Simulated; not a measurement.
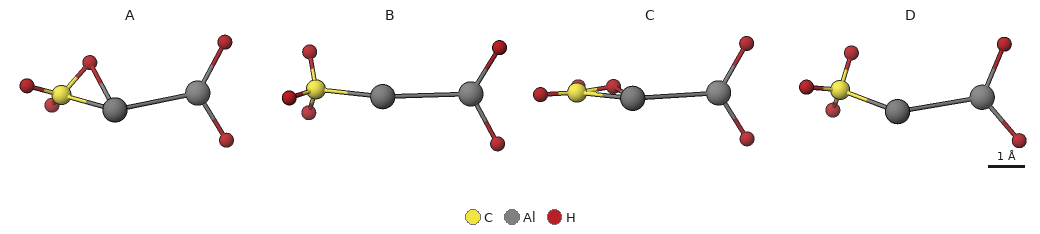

4 geometries from one relaxation of CH5Al2 (multiplicity 2), in shuffled order. Style: ball-and-stick. Shown face on.

Theory: UKS PBE-D4/def2-SVP. Settings: force threshold 0.03 eV/Å; at most 250 steps.

Question: Order the frames from highest to lowest energy.

Answer: C, A, D, B. They are steps 0, 4, 7, 13, at +82.6 kcal/mol, +17.5 kcal/mol, +2.53 kcal/mol relative to the last. The atom that moves furthest after the best rigid fit is an H atom (1.57 Å). By element the largest moves are H 1.57 Å, Al 0.70 Å, C 0.14 Å. Some distances before and after: Al–H 1.514 → 2.571 Å, Al–Al 2.591 → 2.508 Å, C–H 1.060 → 1.113 Å, Al–C 1.934 → 1.974 Å. Bonds break, among them: Al–H (1.51 → 2.57 Å). Among the angles between lasting bonds that change: H–C–H 171.2° → 108.1°, Al–C–H 51.1° → 109.6°, H–C–H 74.0° → 106.9°. The energy falls by 82.6 kcal/mol in 13 geometry steps. Largest force component: 2.8 eV/Å at the start, 0.019 eV/Å at the end.

Cost: the run behind this (8 atoms in its input) took 23 s on 2 threads of Arm Neoverse V2. The command was `dft run in.yaml --threads 2 --pin off --events-out ev --progress --plain --max-ram 4352MiB`. The host was shared, so the time is rough. The program was a development build.
